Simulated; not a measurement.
# CH3Cl3Sn: molecular dynamics, part 2 of 2

The plan is to follow the molecule's vibrations and see whether its bonds hold. The start is relaxed first. Runs: 150 steps of 0.5 fs under a Langevin thermostat at 400 K; 150 steps of 0.25 fs under a Langevin thermostat at 1000 K. SMILES of the start: [CH3][Sn]([Cl])([Cl])[Cl].

RKS PBE0/def2-SVP.

### Step 6. Positions and forces

Extended XYZ, with forces in eV/Å:

```xyz
8
time_fs=9.5 T=172 dE=0.1605
Sn   -0.028    0.047   -0.031    0.369   -0.199    0.450
Cl    0.070   -0.003    2.330   -0.012    0.001   -0.409
Cl    2.164   -0.089   -0.835   -0.009   -0.017    0.045
C    -1.006    1.768   -0.738    1.417    2.114    0.219
H    -1.913    1.423   -1.169   -1.574   -0.199   -0.075
H    -1.073    2.592    0.048   -0.362   -1.268   -0.679
H    -0.469    2.255   -1.588    0.166   -0.555    0.420
Cl   -1.086   -1.930   -0.706    0.006    0.123    0.030
8
time_fs=19.0 T=436 dE=0.1706
Sn   -0.029    0.044   -0.033    0.323   -0.185    0.525
Cl    0.080    0.021    2.342   -0.033   -0.006   -0.562
Cl    2.165   -0.090   -0.830    0.014   -0.019    0.036
C    -1.015    1.766   -0.761    0.616    1.525    1.431
H    -1.955    1.390   -1.166   -0.511    0.372    0.220
H    -1.027    2.554    0.109   -0.571   -1.565   -1.496
H    -0.425    2.231   -1.558    0.164   -0.196   -0.198
Cl   -1.088   -1.933   -0.703   -0.002    0.073    0.043
8
time_fs=28.0 T=281 dE=0.1025
Sn   -0.027    0.040   -0.038    0.164    0.368    0.555
Cl    0.084    0.030    2.341   -0.039   -0.033   -0.606
Cl    2.160   -0.086   -0.831    0.133   -0.034   -0.011
C    -1.028    1.794   -0.738    1.266    0.412   -0.351
H    -1.965    1.421   -1.117   -1.005    0.121    0.238
H    -1.019    2.550    0.073   -0.519   -0.394   -0.245
H    -0.503    2.227   -1.618    0.104   -0.319    0.432
Cl   -1.083   -1.913   -0.723   -0.104   -0.121   -0.012
8
time_fs=37.5 T=273 dE=0.1497
Sn   -0.026    0.045   -0.030    0.457    0.117    0.799
Cl    0.097    0.022    2.367   -0.059   -0.021   -0.815
Cl    2.155   -0.102   -0.848    0.100   -0.014    0.025
C    -0.998    1.801   -0.741    0.040    0.079    1.260
H    -1.985    1.375   -1.023    0.211    0.861    0.004
H    -0.963    2.542    0.112   -0.593   -0.788   -0.676
H    -0.405    2.239   -1.538   -0.018   -0.143   -0.602
Cl   -1.062   -1.922   -0.714   -0.138   -0.090    0.004
8
time_fs=47.0 T=462 dE=0.1648
Sn   -0.035    0.046   -0.036    0.625    0.254    0.735
Cl    0.129    0.029    2.355   -0.085   -0.023   -0.757
Cl    2.152   -0.103   -0.866   -0.044    0.007    0.053
C    -1.012    1.812   -0.734    0.445    0.597    2.100
H    -2.007    1.415   -0.944   -0.242    0.551   -0.461
H    -0.995    2.553    0.143   -0.317   -1.072   -1.039
H    -0.415    2.264   -1.524   -0.199   -0.168   -0.607
Cl   -1.060   -1.930   -0.693   -0.182   -0.145   -0.023
8
time_fs=56.0 T=669 dE=0.2639
Sn   -0.031    0.032   -0.033    0.223    0.648    0.910
Cl    0.141    0.022    2.372   -0.075   -0.048   -0.893
Cl    2.157   -0.108   -0.866   -0.094    0.016    0.037
C    -1.052    1.834   -0.724   -0.870   -0.736    2.821
H    -2.086    1.412   -0.915    1.020    0.981   -0.347
H    -1.023    2.591    0.138   -0.265   -1.113   -1.010
H    -0.411    2.194   -1.491    0.194    0.381   -1.490
Cl   -1.083   -1.934   -0.687   -0.133   -0.129   -0.027
8
time_fs=65.5 T=273 dE=0.0850
Sn   -0.030    0.030   -0.036    0.371    0.397    1.109
Cl    0.162    0.009    2.372   -0.078   -0.024   -0.950
Cl    2.171   -0.141   -0.865   -0.330    0.088    0.088
C    -1.070    1.801   -0.682    0.677   -0.650   -0.253
H    -2.049    1.471   -1.015   -0.441   -0.040   -0.095
H    -1.129    2.538    0.120    0.091    0.109    0.115
H    -0.466    2.122   -1.542   -0.126    0.338    0.059
Cl   -1.079   -1.933   -0.676   -0.164   -0.217   -0.073
8
time_fs=75.0 T=461 dE=0.2328
Sn   -0.030    0.034   -0.041    0.340   -0.207    1.480
Cl    0.192    0.019    2.392   -0.109   -0.020   -1.217
Cl    2.161   -0.143   -0.887   -0.312    0.091    0.075
C    -1.066    1.780   -0.667   -0.660   -1.129   -2.093
H    -2.087    1.445   -1.071    1.120    0.484    0.892
H    -1.106    2.520    0.135    0.066    0.225   -0.145
H    -0.473    2.012   -1.601   -0.417    0.555    1.012
Cl   -1.095   -1.947   -0.665   -0.029    0.002   -0.004
```

On run 1: Against a set 400 K the second half averages 397 K with a spread of 113 K. A friction of 1 per fs wipes out velocities within 1 fs: the temperature is held, but the motion is overdamped and says nothing of rates. No bond forms or breaks.

### Step 7. Run 2

150 steps of 0.25 fs under a Langevin thermostat at 1000 K, starting from the last frame of an earlier run, with new velocities.

The input, input.yaml:

```yaml
crystal:
  periodic: [false, false, false]
  atoms:
    - { symbol: Sn, position_ang: [-0.030328, 0.033909, -0.040678] }
    - { symbol: Cl, position_ang: [0.192236, 0.019404, 2.391478] }
    - { symbol: Cl, position_ang: [2.161139, -0.142833, -0.886837] }
    - { symbol: C, position_ang: [-1.066445, 1.780314, -0.66741] }
    - { symbol: H, position_ang: [-2.086779, 1.445416, -1.070715] }
    - { symbol: H, position_ang: [-1.105672, 2.519635, 0.135375] }
    - { symbol: H, position_ang: [-0.472679, 2.012246, -1.600564] }
    - { symbol: Cl, position_ang: [-1.094848, -1.946785, -0.664707] }
basis:
  gaussian: { orbitals: def2-SVP }
hamiltonian:
  xc: pbe0
md:
  timestep: 0.25
  n_steps: 150
  ensemble: nvt_langevin
  temperature: 1000.0
  initial_velocities: maxwell_boltzmann
  seed: 684869
  friction: 0.02
```

The run is started by

```bash
$ dft run input.yaml --threads 2 --pin off --max-ram 3072MiB --backend cpu --events-out ev --progress --plain --runs-dir out
```

Log, shortened:

```text
Warning: RAYON_NUM_THREADS=2 ignored (pool sized by the plan → 2); use --threads N
[...]
Functional definition: PBE0
[...]
1201 factors; integrals over basis functions are off by at most 2.9e-4 eV
[...]
mean field -44462.91564417 eV, -1633.9820118766 hartree, gradient 3.2e-5 eV, S^2 0.000000; 0 other end points of the search recorded, 0 dependent functions left out
[...]
reference -44462.91567252 eV, -1633.9820129185 hartree; 41, 41 occupied and 68, 68 virtual orbitals, 1201 factors
md step     0: t =     0.00 fs  T =   875.0 K  F+E_penalty+E_count = -44462.91564417 eV  E_kin = 0.904820 eV  (25 SCF iters)
[...]
md step    18: t =     4.50 fs  T =   835.1 K  F+E_penalty+E_count = -44462.77337124 eV  E_kin = 0.863552 eV  (26 SCF iters)
[...]
md step    36: t =     9.00 fs  T =   601.5 K  F+E_penalty+E_count = -44462.84431881 eV  E_kin = 0.622047 eV  (24 SCF iters)
[...]
md step    54: t =    13.50 fs  T =   775.4 K  F+E_penalty+E_count = -44462.81876486 eV  E_kin = 0.801836 eV  (24 SCF iters)
[...]
md step    72: t =    18.00 fs  T =   600.3 K  F+E_penalty+E_count = -44462.64479010 eV  E_kin = 0.620734 eV  (24 SCF iters)
md step    73: t =    18.25 fs  T =   614.2 K  F+E_penalty+E_count = -44462.65375984 eV  E_kin = 0.635085 eV  (24 SCF iters)
md step    74: t =    18.50 fs  T =   649.2 K  F+E_penalty+E_count = -44462.66436263 eV  E_kin = 0.671295 eV  (24 SCF iters)
```

### Step 8. More of the same log: dynamics from the last frame of an earlier run

The log, continued, shortened:

```text
md step    75: t =    18.75 fs  T =   635.3 K  F+E_penalty+E_count = -44462.67736993 eV  E_kin = 0.656970 eV  (24 SCF iters)
[...]
md step    94: t =    23.50 fs  T =   659.6 K  F+E_penalty+E_count = -44462.72554485 eV  E_kin = 0.682049 eV  (24 SCF iters)
[...]
md step   113: t =    28.25 fs  T =   964.4 K  F+E_penalty+E_count = -44462.80797230 eV  E_kin = 0.997282 eV  (24 SCF iters)
[...]
md step   132: t =    33.00 fs  T =   872.2 K  F+E_penalty+E_count = -44462.69981877 eV  E_kin = 0.901916 eV  (24 SCF iters)
[...]
md step   149: t =    37.25 fs  T =   736.6 K  F+E_penalty+E_count = -44462.61261148 eV  E_kin = 0.761732 eV  (24 SCF iters)
[...]
md step   150: t =    37.50 fs  T =   781.0 K  F+E_penalty+E_count = -44462.58547154 eV  E_kin = 0.807657 eV  (27 SCF iters)
Total energy: -44462.58549990 eV, -1633.9698792984 hartree
Atom 0 at    -0.012109     0.108189     0.045794 Å, force    -2.207202     0.366622    -2.550735 eV/Å
Atom 1 at     0.355015     0.076285     2.225096 Å, force     0.259783    -0.127198     2.316288 eV/Å
Atom 2 at     1.964381    -0.045477    -1.005677 Å, force     1.684596     0.032158    -0.691122 eV/Å
Atom 3 at    -1.101701     1.821482    -0.728278 Å, force     1.467650     1.918314     0.563169 eV/Å
Atom 4 at    -2.145904     1.644844    -0.768203 Å, force    -1.396700    -0.743802    -0.573966 eV/Å
Atom 5 at    -1.078384     2.764789    -0.115545 Å, force     0.442873    -0.918804     0.366431 eV/Å
Atom 6 at    -0.673225     2.240447    -1.669843 Å, force    -0.264207    -0.998947     0.074171 eV/Å
Atom 7 at    -0.999952    -1.882708    -0.827312 Å, force     0.013207     0.471657     0.495764 eV/Å
Dipole moment:    -0.290582     0.626803     0.052238 e Å
```

It took 9 min on 2 threads of Arm Neoverse V1, shared host; peak memory 0.28 GiB.

### Step 9. What the atoms did

One step in 11; energies are changes from step 0:

```
time (fs)  T (K)  potential energy change (meV/atom)
      0.0    875                                 0.0
      2.8    747                                26.9
      5.5    601                                30.6
      8.2    509                                20.9
     11.0    602                                17.4
     13.8    822                                10.2
     16.5    721                                30.8
     19.2    725                                26.9
     22.0    574                                40.2
     24.8    914                                 5.3
     27.5    818                                20.9
     30.2    989                                 9.1
     33.0    872                                27.0
     35.8    846                                26.6
     37.5    781                                41.3
```

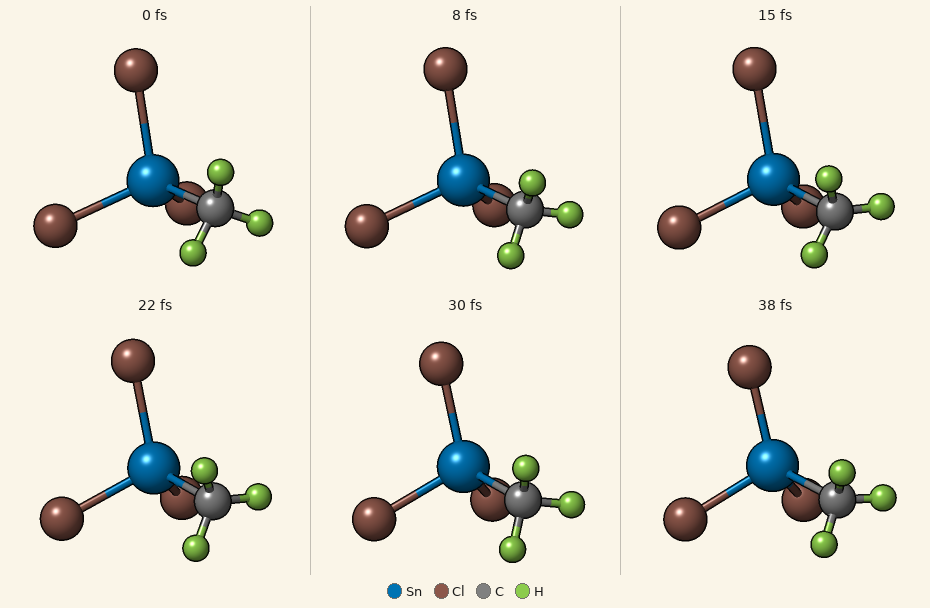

Six frames of the run, seen from a free direction. Sticks join atoms within a bonding distance in each frame.

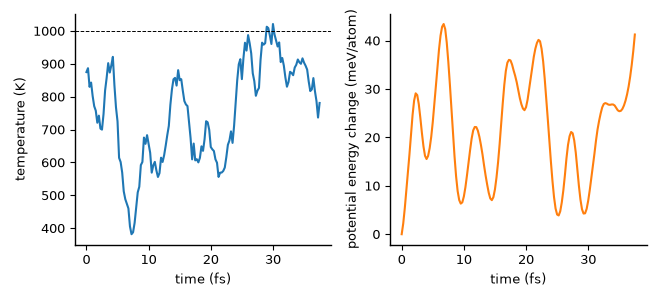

Time series of the run, each on its own scale. The dashed line is the set temperature.

### Step 10. Positions and forces

Extended XYZ, with forces in eV/Å:

```xyz
8
time_fs=4.8 T=768 dE=0.1609
Sn   -0.036    0.041   -0.034    0.453   -0.223    1.765
Cl    0.194    0.010    2.410   -0.141   -0.005   -1.404
Cl    2.144   -0.131   -0.888   -0.252    0.132    0.072
C    -1.067    1.734   -0.677   -1.594    1.760   -0.092
H    -2.115    1.619   -0.999   -0.142   -0.951    0.465
H    -1.155    2.679   -0.067    0.811   -1.031   -0.060
H    -0.656    1.985   -1.637    0.994    0.431   -0.727
Cl   -1.052   -1.941   -0.686   -0.129   -0.114   -0.020
8
time_fs=9.5 T=657 dE=0.0505
Sn   -0.041    0.047   -0.027    0.680   -0.517    1.856
Cl    0.203    0.008    2.422   -0.173    0.010   -1.462
Cl    2.122   -0.118   -0.901   -0.069    0.128    0.049
C    -1.067    1.700   -0.712   -0.958    2.010   -0.946
H    -2.167    1.587   -0.817    0.433   -0.698   -0.268
H    -1.053    2.626   -0.100    0.720   -0.444    0.222
H    -0.607    1.970   -1.700   -0.431   -0.261    0.552
Cl   -1.028   -1.934   -0.706   -0.201   -0.229   -0.003
8
time_fs=14.0 T=853 dE=0.0685
Sn   -0.043    0.054   -0.022    0.640   -0.628    1.812
Cl    0.215    0.015    2.418   -0.178    0.018   -1.360
Cl    2.090   -0.112   -0.927    0.258    0.122   -0.028
C    -1.069    1.700   -0.745   -1.598    0.147    0.939
H    -2.198    1.465   -0.730    1.717    0.371   -0.631
H    -0.887    2.510   -0.028    0.024    0.181   -0.070
H    -0.528    1.884   -1.670   -0.529    0.284   -0.631
Cl   -1.008   -1.915   -0.727   -0.334   -0.493   -0.030
8
time_fs=18.8 T=635 dE=0.2383
Sn   -0.048    0.065   -0.012    0.905   -0.940    1.351
Cl    0.238    0.018    2.392   -0.192    0.023   -1.051
Cl    2.052   -0.105   -0.959    0.579    0.092   -0.092
C    -1.060    1.704   -0.760    3.088    1.519    0.872
H    -2.043    1.334   -0.704   -1.873    0.269   -0.470
H    -0.723    2.467    0.012   -1.065   -0.387   -0.906
H    -0.506    1.905   -1.710   -1.048   -0.095    0.267
Cl   -0.987   -1.910   -0.752   -0.394   -0.482    0.029
8
time_fs=23.5 T=660 dE=0.1901
Sn   -0.045    0.074    0.002    0.733   -1.090    0.862
Cl    0.264    0.029    2.359   -0.174   -0.005   -0.579
Cl    2.022   -0.089   -0.980    0.904    0.039   -0.205
C    -1.015    1.721   -0.752   -2.195   -1.794   -0.599
H    -2.098    1.274   -0.758    1.646    1.613   -0.169
H    -0.773    2.463   -0.034   -0.351    1.383    0.724
H    -0.579    1.901   -1.737   -0.214    0.122   -0.170
Cl   -0.972   -1.907   -0.779   -0.350   -0.267    0.135
8
time_fs=28.0 T=911 dE=0.1347
Sn   -0.037    0.083    0.019   -0.131   -0.905    0.061
Cl    0.295    0.045    2.319   -0.080   -0.041    0.132
Cl    1.998   -0.072   -0.993    1.136    0.048   -0.322
C    -1.017    1.731   -0.738    1.727    1.901    1.045
H    -2.006    1.479   -0.880   -2.900   -0.587    0.145
H    -0.890    2.582    0.025   -0.168   -0.878   -1.472
H    -0.671    1.881   -1.766    0.653    0.507    0.158
Cl   -0.971   -1.901   -0.805   -0.237   -0.045    0.254
8
time_fs=32.8 T=876 dE=0.2168
Sn   -0.024    0.094    0.035   -1.315   -0.294   -1.125
Cl    0.329    0.061    2.273    0.052   -0.081    1.091
Cl    1.978   -0.053   -0.998    1.458    0.038   -0.530
C    -1.032    1.778   -0.729   -3.685   -0.406   -0.860
H    -2.206    1.607   -0.896    2.383   -0.262    0.476
H    -1.065    2.638   -0.083    0.615    0.689    0.585
H    -0.704    2.030   -1.740    0.575    0.048   -0.036
Cl   -0.982   -1.894   -0.821   -0.083    0.267    0.399
8
time_fs=37.5 T=781 dE=0.3302
Sn   -0.012    0.108    0.046   -2.207    0.367   -2.551
Cl    0.355    0.076    2.225    0.260   -0.127    2.316
Cl    1.964   -0.045   -1.006    1.685    0.032   -0.691
C    -1.102    1.821   -0.728    1.468    1.918    0.563
H    -2.146    1.645   -0.768   -1.397   -0.744   -0.574
H    -1.078    2.765   -0.116    0.443   -0.919    0.366
H    -0.673    2.240   -1.670   -0.264   -0.999    0.074
Cl   -1.000   -1.883   -0.827    0.013    0.472    0.496
```

On run 2: Against a set 1000 K the second half averages 825 K with a spread of 130 K; 22 meV/atom has gone into potential energy, and a thermostat that acts over some 50 fs has not made it up in 38 fs. No bond forms or breaks.

### Step 11. Results

This closing draws on all 2 parts.

| quantity | value |
| --- | --- |
| relaxation of the start | 5 moves, 0.151 eV lower |
| run 1: length | 150 steps of 0.5 fs |
| run 1: temperature, first and last step | 350 and 461 K |
| run 1: temperature, second half | mean 397 K, from 187 to 700 K |
| run 1: potential energy, second half | +21 meV/atom from this run's first step |
| run 1: bonds formed or broken | 0 |
| run 2: length | 150 steps of 0.25 fs |
| run 2: temperature, first and last step | 875 and 781 K |
| run 2: temperature, second half | mean 825 K, from 556 to 1021 K |
| run 2: potential energy, second half | +22 meV/atom from this run's first step |
| run 2: bonds formed or broken | 0 |

What this shows: Mean temperatures of the second halves: 397 K, 825 K. No bond formed or broke in any run. Averages from a run of 38 fs with 8 atoms are rough. The nuclei move classically, without zero-point motion, which matters most for hydrogen.
